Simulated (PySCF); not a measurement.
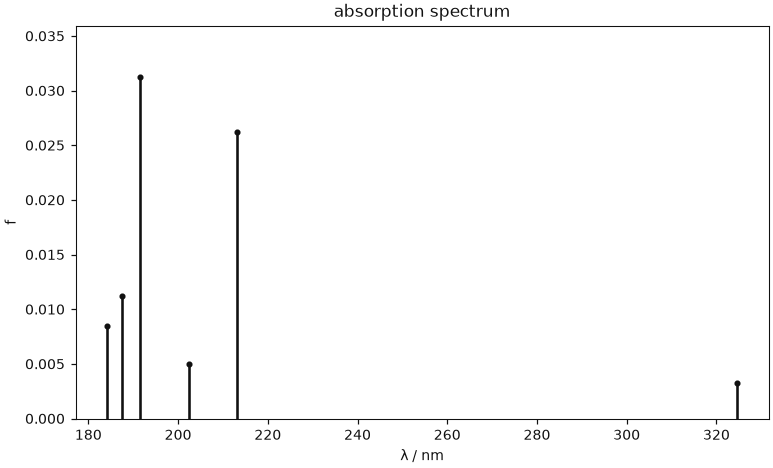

Vertical TDDFT excitations, PBE0/def2-SVPD with PySCF 2.14.0, at a GFN2-xTB geometry (no frequency check), gas phase. The lowest 6 singlet states are shown.

Whose absorption spectrum is this?
A. C₂H₈BF₂NSi, SMILES CN(C)[SiH2]B(F)F
B. C₅H₉FO₃, SMILES C[C@@H](F)OCCC(=O)O
C. C₅H₁₀O₃, SMILES COCC1OCCO1

Answer. Option A. Its lowest singlet lies at 3.82 eV (f = 0.003) and the brightest of those computed is S4 at 6.47 eV (192 nm), f = 0.031, mainly HOMO−1 → LUMO (95 %).

Caveats: states above the negative HOMO energy depend on the basis; the tight-binding geometry is rougher than a DFT one and adds to the error; one conformer of a flexible molecule; core orbitals are frozen in the response.

Cost: 3 timed runs behind this (TDDFT PBE0/def2-SVPD; inputs of 15 to 18 atoms) took 23 to 61 s of wall time each, on one thread of Arm Neoverse V1 or Arm Neoverse V2. The hosts were shared with other jobs, which can slow a run.
